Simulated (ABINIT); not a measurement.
Phonons q calculation of Al2Cl (part 1 of 2)

The run: phonons q calculation of Al2Cl (3 atoms in the cell). Method and program: Kohn-Sham DFT of a periodic cell, PBEsol, PseudoDojo NC SR PBEsol v0.4 stringent, no spin polarisation (ABINIT 10.8.3).

The structure was made by swapping elements on the sites of another compound; it need not be a known phase.

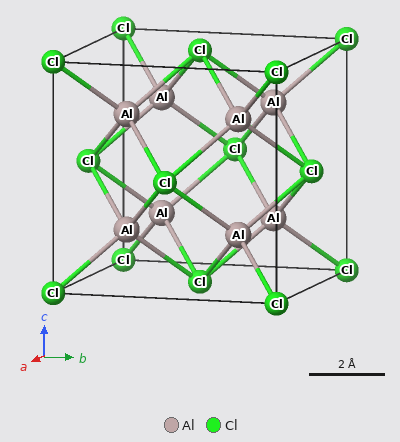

**Figure 1.** The structure (ball-and-stick view of the cell 4 times as large as that of the calculation, set on its symmetry axes, seen slightly off an axis). An atom can appear more than once, as a periodic image. Near neighbours in the periodic cell (some may lie outside the picture): Al has 4 Cl at 2.74 Å; Cl has 8 Al at 2.74 Å.

### Input
```
ndtset 2

pp_dirpath "./"
pseudos "Al.upf, Cl.upf"

acell 4.4670418868 4.4670418868 4.4670418868 Angstrom
rprim
     0.0000000000     0.7071067812     0.7071067812
     0.7071067812     0.0000000000     0.7071067812
     0.7071067812     0.7071067812     0.0000000000
ntypat 2
znucl 13 17
natom 3
typat 1 1 2
xred
            1/4            1/4            1/4
            3/4            3/4            3/4
            0.0            0.0            0.0

ecut 25.0

ngkpt 4 4 4
nshiftk 1
shiftk 0.0 0.0 0.0

ixc -116133

nband 15
occopt 3
tsmear 0.136 eV

nstep 80

prteig 0
prtebands 0
prtwf 0
prtden 0
prtpot 0

kptopt1 1
tolvrs1 1.0e-15
prtwf1 1
tolwfr1 1.0e-14
nbdbuf1 4
nline1 6

rfphon2 1
rfatpol2 1 3
rfdir2 1 1 1
getwfk2 1
kptopt2 3
nqpt2 1
qpt2 1/2 1/4 3/4
tolvrs2 1.0e-11
```

Command:
```bash
abinit run.abi > log 2>&1
```

### The program's output
```
.Version 10.8.3 of ABINIT
 DATASET    1 : space group Fm -3 m (#225); Bravais cF (face-center cubic)
================================================================================
 Values of the parameters that define the memory need for DATASET  1.
     intxc =       0    ionmov =       0      iscf =       7    lmnmax =       6
     lnmax =       6     mgfft =      40  mpssoang =       3    mqgrid =    3001
     natom =       3  nloc_mem =       1    nspden =       1   nspinor =       1
    nsppol =       1      nsym =      48    n1xccc =    2501    ntypat =       2
    occopt =       3   xclevel =       2
       mpw =        2557          nfft =       64000          nkpt =           8
================================================================================
================================================================================

 DATASET    2 : space group Fm -3 m (#225); Bravais cF (face-center cubic)
================================================================================
 Values of the parameters that define the memory need for DATASET  2 (RF).
     intxc =       0      iscf =       7    lmnmax =       6     lnmax =       6
     mgfft =      40  mpssoang =       3    mqgrid =    3001     natom =       3
  nloc_mem =       1    nspden =       1   nspinor =       1    nsppol =       1
      nsym =      48    n1xccc =    2501    ntypat =       2    occopt =       3
   xclevel =       2
      nfft =       64000          nkpt =          64
================================================================================
================================================================================

--------------------------------------------------------------------------------
------------- Echo of variables that govern the present computation ------------
--------------------------------------------------------------------------------
 -outvars: echo values of preprocessed input variables --------
            acell      8.4414857590E+00  8.4414857590E+00  8.4414857590E+00 Bohr
              amu      2.69815390E+01  3.54527000E+01
             ecut      2.50000000E+01 Hartree
           getwfk1          0
           getwfk2          1
                       outvar_i_n : Printing only first  50 k-points.
              ixc     -116133
           jdtset        1    2
                       outvar_i_n : Printing only first  50 k-points.
           kptopt1          1
           kptopt2          3
         kptrlatt        4    0    0      0    4    0      0    0    4
          kptrlen      3.37659430E+01
            natom           3
            nband1         15
            nband2         15
           nbdbuf1          4
           nbdbuf2          2
           ndtset           2
            ngfft          40      40      40
             nkpt1          8
             nkpt2         64
            nline1          6
            nline2          4
             nqpt1          0
             nqpt2          1
            nstep          80
             nsym          48
           ntypat           2
                       prtocc : prtvol=0, do not print more k-points.
           occopt           3
        optdriver1          0
        optdriver2          1
           prtden           0
        prtebands           0
           prteig           0
            prtwf1          1
            prtwf2          0
              qpt1     0.00000000E+00  0.00000000E+00  0.00000000E+00
              qpt2     5.00000000E-01  2.50000000E-01  7.50000000E-01
           rfphon1          0
           rfphon2          1
            rprim      0.0000000000E+00  7.0710678120E-01  7.0710678120E-01
                       7.0710678120E-01  0.0000000000E+00  7.0710678120E-01
                       7.0710678120E-01  7.0710678120E-01  0.0000000000E+00
          spgroup         225
           tolvrs1     1.00000000E-15
           tolvrs2     1.00000000E-11
           tolwfr1     1.00000000E-14
           tolwfr2     0.00000000E+00
           tsmear      4.99790782E-03 Hartree
            typat      1  1  2
                       outvars : Printing only first  50 k-points.
           xangst      1.5793378050E+00  1.5793378050E+00  1.5793378050E+00
                       4.7380134151E+00  4.7380134151E+00  4.7380134151E+00
                       0.0000000000E+00  0.0000000000E+00  0.0000000000E+00
            xcart      2.9845159118E+00  2.9845159118E+00  2.9845159118E+00
                       8.9535477354E+00  8.9535477354E+00  8.9535477354E+00
                       0.0000000000E+00  0.0000000000E+00  0.0000000000E+00
             xred      2.5000000000E-01  2.5000000000E-01  2.5000000000E-01
                       7.5000000000E-01  7.5000000000E-01  7.5000000000E-01
                       0.0000000000E+00  0.0000000000E+00  0.0000000000E+00
            znucl       13.00000   17.00000

================================================================================

 chkinp: Checking input parameters for consistency, jdtset=   1.

 chkinp: Checking input parameters for consistency, jdtset=   2.

================================================================================
== DATASET  1 ==================================================================

--- !DatasetInfo
iteration_state: {dtset: 1, }
dimensions: {natom: 3, nkpt: 8, mband: 15, nsppol: 1, nspinor: 1, nspden: 1, mpw: 2557, }
cutoff_energies: {ecut:  25.0, pawecutdg:  -1.0, }
electrons: {nelect:   1.30000000E+01, charge:   0.00000000E+00, occopt:   3.00000000E+00, tsmear:   4.99790782E-03, }
meta: {optdriver: 0, ionmov: 0, optcell: 0, iscf: 7, paral_kgb: 0, }
...

 Real(R)+Recip(G) space primitive vectors, cartesian coordinates (Bohr,Bohr^-1):
 R(1)=  0.0000000  5.9690318  5.9690318  G(1)= -0.0837657  0.0837657  0.0837657
 R(2)=  5.9690318  0.0000000  5.9690318  G(2)=  0.0837657 -0.0837657  0.0837657
 R(3)=  5.9690318  5.9690318  0.0000000  G(3)=  0.0837657  0.0837657 -0.0837657
 Unit cell volume ucvol=  4.2534534E+02 bohr^3
 Angles (23,13,12)=  6.00000000E+01  6.00000000E+01  6.00000000E+01 degrees

 getcut: wavevector=  0.0000  0.0000  0.0000  ngfft=  40  40  40
         ecut(hartree)=     25.000   => boxcut(ratio)=   2.10526

--- Pseudopotential description ------------------------------------------------
- pspini: atom type   1  psp file is ./Al.upf
  13.00000   3.00000  180301                  znucl, zion, pspdat
12 -116133 2 -1 1876                          pspcod,pspxc,lmax,lloc,mmax
     nproj     2     2     2

- pspini: atom type   2  psp file is ./Cl.upf
  17.00000   7.00000  180301                  znucl, zion, pspdat
12 -116133 2 -1 1028                          pspcod,pspxc,lmax,lloc,mmax
     nproj     2     2     2

   1.34230052E+02                                ecore*ucvol(ha*bohr**3)
--------------------------------------------------------------------------------

================================================================================

--- !BeginCycle
iteration_state: {dtset: 1, }
solver: {iscf: 7, nstep: 80, nline: 6, wfoptalg: 0, }
tolerances: {tolwfr: 1.00E-14, tolvrs: 1.00E-15, }
...

     iter   Etot(hartree)      deltaE(h)  residm     vres2
 ETOT  1  -20.923733007795    -2.092E+01 6.768E-03 1.063E+01
 ETOT  2  -20.930871589160    -7.139E-03 3.134E-07 1.974E+00
 ETOT  3  -20.931341781145    -4.702E-04 1.139E-05 1.917E-01
 ETOT  4  -20.931376064857    -3.428E-05 8.838E-07 2.061E-04
 ETOT  5  -20.931376113817    -4.896E-08 1.118E-09 1.983E-05
 ETOT  6  -20.931376116927    -3.110E-09 6.523E-11 4.585E-07
 ETOT  7  -20.931376116978    -5.035E-11 1.856E-12 6.926E-09
 ETOT  8  -20.931376116978    -5.826E-13 3.195E-14 8.697E-12
 ETOT  9  -20.931376116977     9.024E-13 9.167E-15 6.969E-14
 ETOT 10  -20.931376116978    -1.197E-12 9.153E-15 1.139E-15
 ETOT 11  -20.931376116978     2.842E-13 9.153E-15 6.406E-18

 At SCF step   11  max residual=  9.15E-15 < tolwfr=  1.00E-14 AND vres2   =  6.41E-18 < tolvrs=  1.00E-15 =>converged.

 Cartesian components of stress tensor (hartree/bohr^3)
  sigma(1 1)= -2.31432363E-04  sigma(3 2)=  0.00000000E+00
  sigma(2 2)= -2.31432363E-04  sigma(3 1)=  0.00000000E+00
  sigma(3 3)= -2.31432363E-04  sigma(2 1)=  0.00000000E+00

--- !ResultsGS
iteration_state: {dtset: 1, }
comment   : Summary of ground state results
lattice_vectors:
- [  0.0000000,   5.9690318,   5.9690318, ]
- [  5.9690318,   0.0000000,   5.9690318, ]
- [  5.9690318,   5.9690318,   0.0000000, ]
lattice_lengths: [   8.44149,    8.44149,    8.44149, ]
lattice_angles: [ 60.000,  60.000,  60.000, ] # degrees, (23, 13, 12)
lattice_volume:   4.2534534E+02
convergence: {deltae:  2.842E-13, res2:  6.406E-18, residm:  9.153E-15, diffor: null, }
etotal    :  -2.09313761E+01
entropy   :   0.00000000E+00
fermie    :   1.97166710E-01
cartesian_stress_tensor: # hartree/bohr^3
- [ -2.31432363E-04,   0.00000000E+00,   0.00000000E+00, ]
- [  0.00000000E+00,  -2.31432363E-04,   0.00000000E+00, ]
- [  0.00000000E+00,   0.00000000E+00,  -2.31432363E-04, ]
pressure_GPa:   6.8090E+00
xred      :
- [  2.5000E-01,   2.5000E-01,   2.5000E-01, Al]
- [  7.5000E-01,   7.5000E-01,   7.5000E-01, Al]
- [  0.0000E+00,   0.0000E+00,   0.0000E+00, Cl]
cartesian_forces: # hartree/bohr
- [ -0.00000000E+00,  -0.00000000E+00,  -0.00000000E+00, ]
- [ -0.00000000E+00,  -0.00000000E+00,  -0.00000000E+00, ]
- [ -0.00000000E+00,  -0.00000000E+00,  -0.00000000E+00, ]
force_length_stats: {min:   0.00000000E+00, max:   0.00000000E+00, mean:   0.00000000E+00, }
...

 Integrated electronic density in atomic spheres:
 ------------------------------------------------
 Atom  Sphere_radius  Integrated_density
    1        2.00000          0.82469536
    2        2.00000          0.82469536
    3        2.00000          5.05540113
================================================================================

 ----iterations are completed or convergence reached----

 Mean square residual over all n,k,spin=   23.529E-16; max=  91.532E-16
 reduced coordinates (array xred) for    3 atoms
       0.250000000000      0.250000000000      0.250000000000
       0.750000000000      0.750000000000      0.750000000000
       0.000000000000      0.000000000000      0.000000000000
 rms dE/dt=  0.0000E+00; max dE/dt=  0.0000E+00; dE/dt below (all hartree)
    1       0.000000000000      0.000000000000      0.000000000000
    2       0.000000000000      0.000000000000      0.000000000000
    3       0.000000000000      0.000000000000      0.000000000000

 cartesian coordinates (angstrom) at end:
    1      1.57933780503036     1.57933780503036     1.57933780503036
    2      4.73801341509108     4.73801341509108     4.73801341509108
    3      0.00000000000000     0.00000000000000     0.00000000000000

 cartesian forces (hartree/bohr) at end:
    1     -0.00000000000000    -0.00000000000000    -0.00000000000000
    2     -0.00000000000000    -0.00000000000000    -0.00000000000000
    3     -0.00000000000000    -0.00000000000000    -0.00000000000000
 frms,max,avg= 0.0000000E+00 0.0000000E+00   0.000E+00  0.000E+00  0.000E+00 h/b

 cartesian forces (eV/Angstrom) at end:
    1     -0.00000000000000    -0.00000000000000    -0.00000000000000
    2     -0.00000000000000    -0.00000000000000    -0.00000000000000
    3     -0.00000000000000    -0.00000000000000    -0.00000000000000
 frms,max,avg= 0.0000000E+00 0.0000000E+00   0.000E+00  0.000E+00  0.000E+00 e/A
 length scales=  8.441485759010  8.441485759010  8.441485759010 bohr
              =  4.467041886800  4.467041886800  4.467041886800 angstroms
 Fermi (or HOMO) energy (hartree) =   0.19717   Average Vxc (hartree)=  -0.34264
 Eigenvalues (hartree) for nkpt=   8  k points:
 kpt#   1, nband= 15, wtk=  0.01563, kpt=  0.0000  0.0000  0.0000 (reduced coord)
  -0.44704   -0.01256   -0.01256   -0.01256   -0.01231    0.20522    0.20522    0.20522
   0.24320    0.36876    0.36876    0.38967    0.38967    0.38967    0.52971
      occupation numbers for kpt#   1
   2.00000    2.00000    2.00000    2.00000    2.00000    0.33262    0.33262    0.33262
   0.00020    0.00000    0.00000    0.00000    0.00000    0.00000    0.00000
 prteigrs : prtvol=0 or 1, do not print more k-points.

--- !EnergyTerms
iteration_state     : {dtset: 1, }
comment             : Components of total free energy in Hartree
kinetic             :  7.19675682693665E+00
hartree             :  3.68349751921182E+00
xc                  : -6.51207736882755E+00
Ewald energy        : -1.65086895171529E+01
psp_core            :  3.15578988757145E-01
local_psp           : -1.22519315869907E+01
non_local_psp       :  3.15011207760307E+00
internal            : -2.09267530604624E+01
'-kT*entropy'       : -4.62305651577019E-03
total_energy        : -2.09313761169782E+01
total_energy_eV     : -5.69571760178996E+02
band_energy         : -5.25007094345656E-01
...

 Cartesian components of stress tensor (hartree/bohr^3)
  sigma(1 1)= -2.31432363E-04  sigma(3 2)=  0.00000000E+00
  sigma(2 2)= -2.31432363E-04  sigma(3 1)=  0.00000000E+00
  sigma(3 3)= -2.31432363E-04  sigma(2 1)=  0.00000000E+00

-Cartesian components of stress tensor (GPa)         [Pressure=  6.8090E+00 GPa]
- sigma(1 1)= -6.80897521E+00  sigma(3 2)=  0.00000000E+00
- sigma(2 2)= -6.80897521E+00  sigma(3 1)=  0.00000000E+00
- sigma(3 3)= -6.80897521E+00  sigma(2 1)=  0.00000000E+00
```

The ABINIT run behind this needed 7.4 min of wall time on one thread of Arm Neoverse V1. The host was shared with other jobs.
